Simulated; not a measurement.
# Simulated STM of 1T-SiTe2, 2 layers, AA, part 3 of 3

Wanted: filled- and empty-state images of 1T-SiTe2, 2 layers, AA.

Plane-wave DFT, PBE-D4, built-in PAW (the session's first sound run).

So far. Step 2 (Relaxation): The lattice constant a goes from 3.423 to 3.743 Å. Step 3 (Images and spectra): Over the biases and setpoints the corrugation runs from 0.066 to 0.33 Å.

## 4. The same run with other settings

Level of this step: plane-wave DFT, PBE-D4, built-in PAW; Tersoff-Hamann images.

A run with a changed input: it repeats the earlier run that gave the images with kpoints.mp_grid.grid from [24, 24, 1] to [5, 5, 1]; its output block differs too.

Input file input.yaml:

```yaml
crystal:
  lattice:
    - [3.7428698859, 0.0, 0.0]
    - [-1.871434943, 3.2414204043, 0.0]
    - [0.0, 0.0, 26.8283181784]
  atoms:
    - { symbol: Te, position: [0.6666666667, 0.3333333333, 0.3168294018] }
    - { symbol: Si, position: [0.0, 0.0, 0.3774534436] }
    - { symbol: Te, position: [0.3333333333, 0.6666666667, 0.4381756888] }
    - { symbol: Te, position: [0.6666666667, 0.3333333333, 0.5618243112] }
    - { symbol: Si, position: [0.0, 0.0, 0.6225465564] }
    - { symbol: Te, position: [0.3333333333, 0.6666666667, 0.6831705982] }
kpoints:
  mp_grid: { grid: [5, 5, 1] }
hamiltonian:
  xc: pbe
  dispersion: d4
scf:
  occupations: { method: fermi_dirac, width: 0.05 }
  convergence: { dr2_threshold: 1.0e-09 }
  n_extra_bands: 13
efield:
  axis: 3
  dipole_correction: true
  ramp_position: 0.97
  ramp_width: 0.06
output:
  band_densities: [{ e_range: [-2.0, 0] }, { e_range: [0, 2.0] }]
  write_potential: true
  write_density: true
  volumetric_format: npy
```

The run is started by

```console
> dft run input.yaml --threads 2 --pin off --max-ram 3072MiB --backend cpu --events-out ev --progress --plain --runs-dir out
```

Numbers of over 12 decimals in the logs are rounded to 6 here.

The program printed:

```text
[...]
Crystal: 6 atoms, lattice volume = 325.487 Å³
Basis set: ecut = 420 eV, 6401 PW (Γ)
Bands: 49, of which v1, the nominal top of the filled ones, is band 36 counted from 1 (35 counted from 0)
Symmetry: 6 space group operations
k-points: 5 of 25 (time reversal used)
[...]
SCF iter   1: F=—  HF=-29193.588578 eV  |F-HF|=—  |Δ(HF+E_count)|=         —  Δρ=2.79e-3  dr2=1.65e-1  ethr=1.77e-3  p=0.000 e·Å  D=2.08e-14 V/Å  ΔV_dip=-0.00 eV  dr2_dipole=5.71e-7  V_vac-E_F(+/−)=4.43/4.43 eV  ⟨swp⟩=8.8  Hψ=1210  notcnv=0  defer=6
[...]
SCF iter  10: F=-29193.573701 eV  HF=-29193.573701 eV  |F-HF|=7.57e-10  |Δ(HF+E_count)|=   1.48e-8  Δρ=2.41e-7  dr2=1.41e-10  ethr=1.39e-12  p=0.000 e·Å  D=3.68e-11 V/Å  ΔV_dip=-0.00 eV  dr2_dipole=2.75e-14  V_vac-E_F(+/−)=4.75/4.75 eV  ⟨swp⟩=13.8  Hψ=1045  notcnv=0
SCF 1 converged in 10 iterations: F = -29193.573701 eV  dr2 = 1.41e-10
[...]
SCF converged after 10 iterations
Free energy (F): -29193.573701 eV
[...]
Internal energy: -29193.531670 eV  (E = F + TS)
E sigma→0 (E₀):  -29193.552685 eV
Entropy (-TS):   -0.042030 eV (-7.005 meV/atom)
Fermi energy:    2.119023 eV
Dipole field:    D = -0.000000 V/Å  (p = -0.000000 e·Å, saw-weighted, corrected)
Work function:   Φ+ = 4.7508 eV   Φ− = 4.7507 eV
[...]
--- Band table (eV; the first three rows and the last of 5) ---
  k-point 0: bands = [... 32 lower, 2.0955, 2.0955, 2.1708, 2.1708, 3.4368, 4.0052, 5.3032, 5.3204, ... 9 higher]
  k-point 1: bands = [... 32 lower, 0.4054, 1.1182, 2.1163, 2.2773, 3.2940, 3.6102, 5.4653, 5.8679, ... 9 higher]
  k-point 2: bands = [... 32 lower, 0.4428, 0.7373, 1.4994, 1.6772, 1.7080, 2.0431, 4.9712, 5.2124, ... 9 higher]
  k-point 4: bands = [... 32 lower, 0.0877, 0.2854, 0.6659, 0.9179, 2.6549, 2.8598, 5.3772, 5.5136, ... 9 higher]
--- Band densities, each state counted as filled ---
  window                                       electrons  max residual (eV)  cut levels
  e_range: [-2, 0]                              8.720000             5.3e-6           0
  e_range: [0, 2]                               3.680000             4.0e-4           0
```

Elapsed: 14 s, on 2 threads of Arm Neoverse N1, shared host; peak memory 0.51 GiB.

| quantity | this run | earlier run | difference |
| --- | --- | --- | --- |
| work function, upper face (eV) | 4.751 | 4.724 | 0.027 |
| decay constant at -2 V (Å⁻¹) | 1.351 | 1.335 | 0.016 |
| corrugation at -2 V, setpoint from 3.5 Å (Å) | 0.3140 | 0.3262 | -0.012 |
| decay constant at +2 V (Å⁻¹) | 0.9608 | 1.012 | -0.051 |
| corrugation at +2 V, setpoint from 3.5 Å (Å) | 0.2512 | 0.2098 | 0.041 |

What moves beyond 0.01 in its unit (for the dipole 0.5 % and 5e-5 e·Å, for corrugations under 0.1 Å a tenth of their size): decay constant at +2 V (-0.0515 Å⁻¹), corrugation at +2 V, setpoint from 3.5 Å (+0.0414 Å), work function, upper face (+0.0268 eV), decay constant at -2 V (+0.0158 Å⁻¹) and corrugation at -2 V, setpoint from 3.5 Å (-0.0123 Å).

The change shows in the results, which are not taken further.

## 5. Varying the input: efield.amplitude = -0.3

Another changed input: it repeats the earlier run that gave the images with efield.amplitude to -0.3; its output block differs too.

Edit input.yaml of step 4 so:

```diff
@@ -13,3 +13,3 @@
 kpoints:
-  mp_grid: { grid: [5, 5, 1] }
+  mp_grid: { grid: [24, 24, 1] }
 hamiltonian:
@@ -26,2 +26,3 @@
   ramp_width: 0.06
+  amplitude: -0.3
 output:
```

The program printed:

```text
[...]
Crystal: 6 atoms, lattice volume = 325.487 Å³
Basis set: ecut = 420 eV, 6401 PW (Γ)
Bands: 49, of which v1, the nominal top of the filled ones, is band 36 counted from 1 (35 counted from 0)
Symmetry: 6 space group operations
k-points: 61 of 576 (time reversal used)
[...]
SCF iter   9: F=-29193.604454 eV  HF=-29193.604454 eV  |F-HF|=2.98e-10  |Δ(HF+E_count)|=   4.74e-9  Δρ=4.13e-7  dr2=7.92e-10  ethr=1.39e-12  p=-0.251 e·Å  D=-1.40e-1 V/Å  ΔV_dip=3.75 eV  dr2_dipole=2.75e-12  V_vac-E_F(+/−)=2.82/6.48 eV  ⟨swp⟩=14.5  Hψ=13768  notcnv=0
SCF 1 converged in 9 iterations: F = -29193.604454 eV  dr2 = 7.92e-10
[...]
SCF converged after 9 iterations
Free energy (F): -29193.604454 eV
[...]
Internal energy: -29193.579380 eV  (E = F + TS)
E sigma→0 (E₀):  -29193.591917 eV
Entropy (-TS):   -0.025075 eV (-4.179 meV/atom)
Fermi energy:    2.130127 eV
Dipole field:    D = -0.139681 V/Å  (p = -0.251251 e·Å, saw-weighted, corrected)
Work function:   not extracted (applied field tilts the vacuum); planar V_es + V_field profile in the machine report
[...]
--- Band table (eV; the first three rows and the last of 61) ---
  k-point 0: bands = [... 32 lower, 2.1243, 2.1243, 2.2022, 2.2022, 3.4298, 3.9998, 5.2752, 5.3220, ... 9 higher]
  k-point 1: bands = [... 32 lower, 2.0177, 2.0802, 2.1922, 2.2717, 3.6482, 4.1454, 5.2339, 5.3486, ... 9 higher]
  k-point 2: bands = [... 32 lower, 1.6820, 1.7157, 2.2804, 2.3744, 4.0425, 4.3046, 5.1323, 5.2292, ... 9 higher]
  k-point 60: bands = [... 32 lower, 0.1816, 0.1940, 0.8746, 0.8954, 2.2652, 2.9377, 5.6314, 5.6508, ... 9 higher]
--- Band densities, each state counted as filled ---
  window                                       electrons  max residual (eV)  cut levels
  e_range: [-2, 0]                              8.604167             7.4e-6           0
  e_range: [0, 2]                               3.694444             4.7e-4           0
```

It took 2.1 min on 2 threads; peak memory 1.2 GiB; 4 min of CPU time.

Numbers from this step:

| Property | Result |
| --- | --- |
| energy at zero smearing | -29193.5919 eV |
| dipole along the normal | -0.2513 e·Å |
| decay constant at -2 V | 1.230 Å⁻¹ |
| decay constant at +2 V | 0.7949 Å⁻¹ |

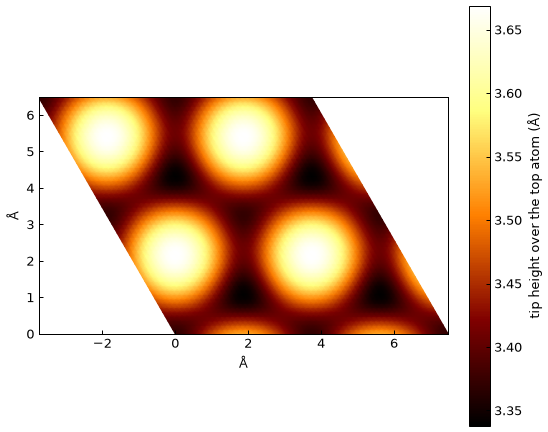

Tip height over the top atom over a1 and a2. Constant current at the density 1.272e-04 e/Å^3, sample bias -2 V. The cell is repeated, with its origin at the lower left corner.

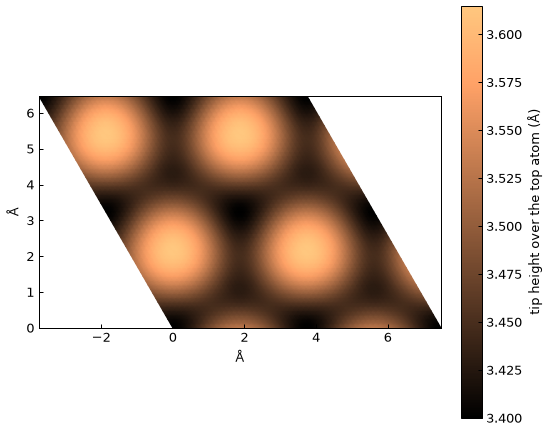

Tip height over the top atom over a1 and a2. Constant current at the density 8.266e-05 e/Å^3, sample bias +2 V. The cell is repeated, with its origin at the lower left corner.

| quantity | this run | earlier run | difference |
| --- | --- | --- | --- |
| dipole along the normal (e·Å) | -0.2513 | 5.07e-8 | -0.25 |
| decay constant at -2 V (Å⁻¹) | 1.230 | 1.335 | -0.10 |
| corrugation at -2 V, setpoint from 3.5 Å (Å) | 0.3335 | 0.3262 | 0.0073 |
| decay constant at +2 V (Å⁻¹) | 0.7949 | 1.012 | -0.22 |
| corrugation at +2 V, setpoint from 3.5 Å (Å) | 0.2163 | 0.2098 | 0.0065 |

The applied field differs between the two, so the dipoles differ in any case.

Besides the dipole, what moves beyond 0.01 in its unit (for the dipole 0.5 % and 5e-5 e·Å, for corrugations under 0.1 Å a tenth of their size): decay constant at +2 V (-0.217 Å⁻¹) and decay constant at -2 V (-0.105 Å⁻¹).

## 6. Results

```yaml
work_function: 4.72 eV
filled_states_sample_bias_minus_0p8_v_setpoint_the_mean_density_at_3p5_a: corrugation 0.30 Å, highest over Te
filled_states_sample_bias_minus_2_v_setpoint_the_mean_density_at_3p5_a: corrugation 0.33 Å, highest over Te
filled_states_sample_bias_minus_3_v_setpoint_the_mean_density_at_3p5_a: corrugation 0.29 Å, highest over Te
empty_states_sample_bias_plus_0p8_v_setpoint_the_mean_density_at_3p5_a: corrugation 0.20 Å, highest over Te
empty_states_sample_bias_plus_2_v_setpoint_the_mean_density_at_3p5_a: corrugation 0.21 Å, highest over Te
empty_states_sample_bias_plus_3_v_setpoint_the_mean_density_at_3p5_a: corrugation 0.066 Å, highest 2.2 Å off the nearest upper atom (Te)
```

What this shows: The bright spots lie over Te in the filled states and over Te or, by bias and height, over a site between the upper atoms in the empty states, with corrugations from 0.066 to 0.33 Å. Between 3 and 5 Å the density falls as exp(−2κz) with κ from 0.91 to 1.35 Å⁻¹, so the current drops by a factor of 6.1 to 15 per ångström. The Tersoff-Hamann model takes an s-wave tip and leaves out forces between tip and sample. Spin-orbit coupling is left out, which matters for the bands of elements this heavy.

[Logs are printed without paths, hosts, clocks, repeated set-up lines and the standing remarks that a program may print on its own settings, such as how far it seeks lower states.]

[Hosts, paths, dates, database ids (printed as entryN), source tags and the programs' standing remarks are cut or masked in the printed files.]
